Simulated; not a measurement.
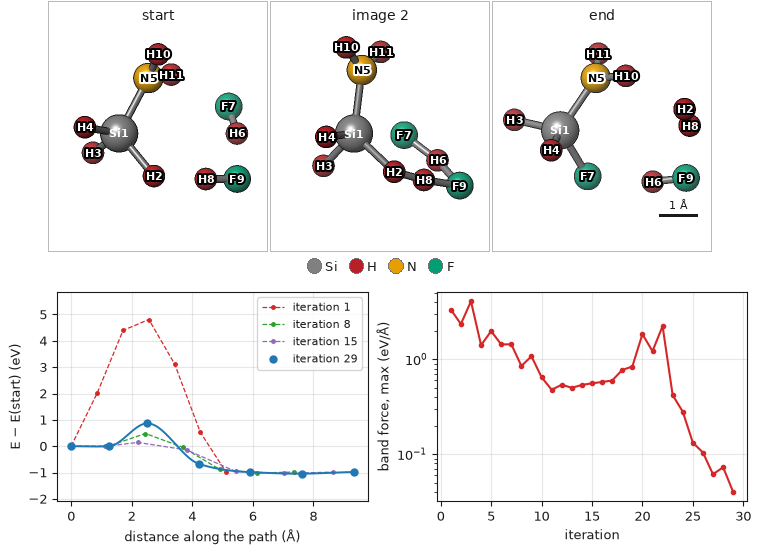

A nudged-elastic-band calculation for SiNH₇F₂. Images are numbered from 0 (start) to 6 (end). The plot follows the band through its iterations. A ball-and-stick model, seen at a tilt.

These are results of RKS PBE0-D4/def2-SVP, not measurements.

Input
```yaml
crystal:
  periodic: [false, false, false]
  atoms:
    - {symbol: Si, position_ang: [-0.389787, -1.225833, 0.511928]}
    - {symbol: H, position_ang: [1.055995, -0.911146, 0.872512]}
    - {symbol: H, position_ang: [-0.290423, -2.061106, -0.706898]}
    - {symbol: H, position_ang: [-0.892492, -1.985618, 1.680196]}
    - {symbol: N, position_ang: [-1.372675, 0.132591, 0.239724]}
    - {symbol: H, position_ang: [0.934041, 1.603456, -1.303785]}
    - {symbol: F, position_ang: [0.170927, 1.736524, -1.830099]}
    - {symbol: H, position_ang: [1.718060, 0.298800, 0.270401]}
    - {symbol: F, position_ang: [2.068795, 1.050155, -0.181215]}
    - {symbol: H, position_ang: [-1.785370, 0.633382, 1.008711]}
    - {symbol: H, position_ang: [-1.217172, 0.728895, -0.561375]}
basis:
  gaussian: {orbitals: def2-SVP}
hamiltonian: {xc: pbe0, dispersion: d4}
neb:
  images: 5
  climbing: true
  max_iterations: 40
  initial_path: idpp
  final_atoms:
    - {symbol: Si, position_ang: [-0.825142, -0.921424, -0.750936]}
    - {symbol: H, position_ang: [1.560211, 0.274139, 2.374670]}
    - {symbol: H, position_ang: [-2.024499, -1.279192, -1.534290]}
    - {symbol: H, position_ang: [-0.074477, -2.069086, -0.205368]}
    - {symbol: N, position_ang: [-1.258096, 0.130194, 0.495507]}
    - {symbol: H, position_ang: [1.366629, 0.888749, -1.214278]}
    - {symbol: F, position_ang: [0.193388, -0.248359, -1.831906]}
    - {symbol: H, position_ang: [1.735441, 0.608260, 1.728256]}
    - {symbol: F, position_ang: [1.906618, 1.412735, -0.665361]}
    - {symbol: H, position_ang: [-0.608472, 0.374016, 1.226141]}
    - {symbol: H, position_ang: [-1.971699, 0.830068, 0.377664]}
```

Command:
```bash
dft run in.yaml --threads 4 --pin off --events-out ev --progress --plain --max-ram 9574MiB
```

Question: Judge this run.

Answer: The run is converged, with reservations. The band converged in 29 iterations. The largest component of the band force went from 3.4 to 0.04 eV/Å. The climbing image converged on the top of the path. The largest force component is 0.28 eV/Å at the start and 0.84 eV/Å at the end; unless such forces sit on atoms held in place, that end is no minimum, and the barrier measured from it can be far off. The first iteration put the highest image at 4.81 eV. Relative to the start the highest point is image 2 at +0.87 eV and the end lies at −0.98 eV, but the profile dips to −1.05 eV at image 5 on the way, so an end point isn't at the bottom of its valley along this path.

The run took 2.8 min on 4 threads of Arm Neoverse V2, with other jobs on the host.
